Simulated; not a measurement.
Run report: Al₃As, single-point calculation

System: Al₃As (4 atoms in the cell).
Method: DFT, PBE, plane waves, PAW.

The structure was made by a generator, so it may or may not be a known phase.

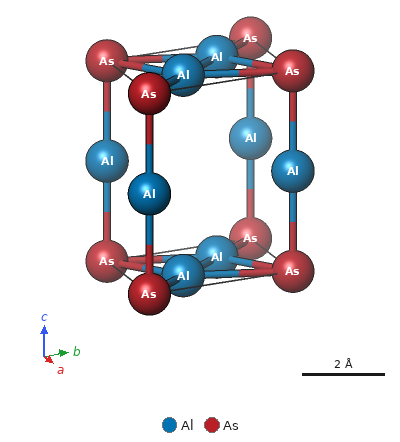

Fig. 1: The structure as given in the input (ball-and-stick view of the cell of the calculation, seen slightly off an axis).

### Input
```yaml
crystal:
  lattice:
    - [4.7865805201, 0.0, 0.0]
    - [-2.39329026, 4.1453003276, 0.0]
    - [0.0, 0.0, 4.9989178904]
  atoms:
    - { symbol: Al, position: [0.0, 0.0, 0.5] }
    - { symbol: Al, position: [0.3333333333, 0.6666666667, 0.0] }
    - { symbol: Al, position: [0.6666666667, 0.3333333333, 0.0] }
    - { symbol: As, position: [0.0, 0.0, 0.0] }
basis:
  ecutwfc: "30 meV"
kpoints:
  mp_grid: { grid: [12, 12, 10] }
hamiltonian:
  xc: pbe
scf:
  occupations: { method: gaussian, width: 0.1 }
  max_iter: 60
output:
  forces: true
  eigenvalues: true
  stress: true
```

Run on 1 thread of Arm Neoverse V2, 24 GiB of memory available, shared host.

Run as:
```bash
dft run input.yaml --threads 1 --pin off --max-ram 2560MiB --backend cpu --events-out ev --progress --plain --runs-dir out
```

### The program's output
```
Error: inconsistent input (basis.ecutwfc, kpoints): the smallest per-k basis holds n_pw = 0 plane waves (k-point 1, counted from 0 among those solved) but the deck needs at least 13 band(s) per channel, and no run solves more bands than the smallest per-k basis has plane waves; raise basis.ecutwfc until the smallest per-k basis, which caps the automatic band count, holds at least 13 plane waves
```

### What the run reported

- outcome: refused by the program
- space group (tolerance 0.01 Å): P6/mmm (191)

The input was spoiled on purpose: a cutoff in the wrong unit (`basis.ecutwfc`). The program refused the input: “inconsistent input (basis.ecutwfc, kpoints): the smallest per-k basis holds n_pw = 0 plane waves (k-point 1, counted from 0 among those solved) but the deck needs at least 13 band(s) per channel, and no run solves more bands than the smallest per-k basis has plane waves …”

Cost: the run behind this (4 atoms in its input) lasted 0.05 s of wall time on one thread of Arm Neoverse V2. The machine was shared with other jobs. The program was a development build.
